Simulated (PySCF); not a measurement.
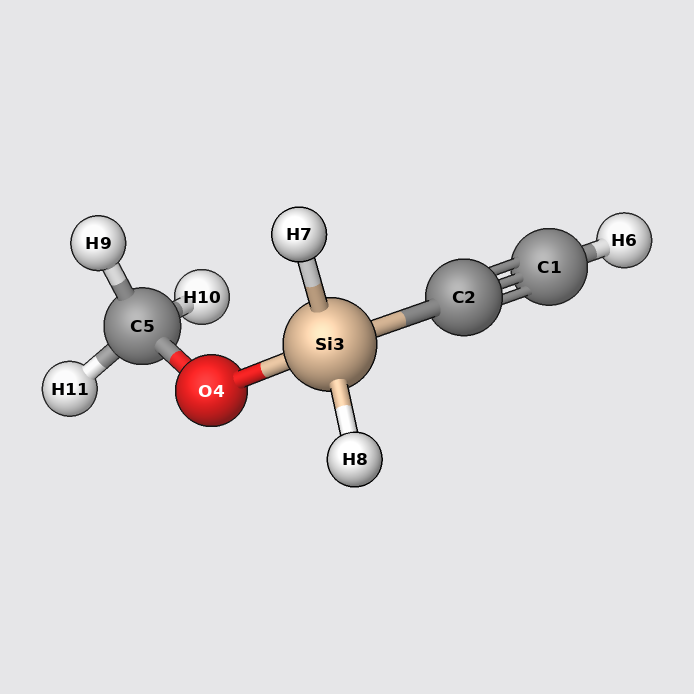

Geometry: a distorted geometry made from a computed GFN2-xTB structure, not a minimum. Properties computed with B3LYP/pcJ-1 indirect spin-spin coupling, non-relativistic, gas phase (PySCF 2.14.0). Isotopes: 13C, 1H, 17O, 29Si.

Give the spin–spin coupling constants of these pairs, with the number of bonds between them: C2/Si3, Si3/H8, Si3/H11, Si3/H10.

```json
{"pair": "C2, Si3", "bonds apart": "1", "J (Hz)": "−91.1"}
{"pair": "Si3, H8", "bonds apart": "1", "J (Hz)": "−277.7"}
{"pair": "Si3, H11", "bonds apart": "3", "J (Hz)": "−15.8"}
{"pair": "Si3, H10", "bonds apart": "3", "J (Hz)": "−1.8"}
```

Cost: the B3LYP/pcJ-1 indirect spin-spin coupling run behind this (11 atoms in its input) took 21 s on one thread (processor not recorded).
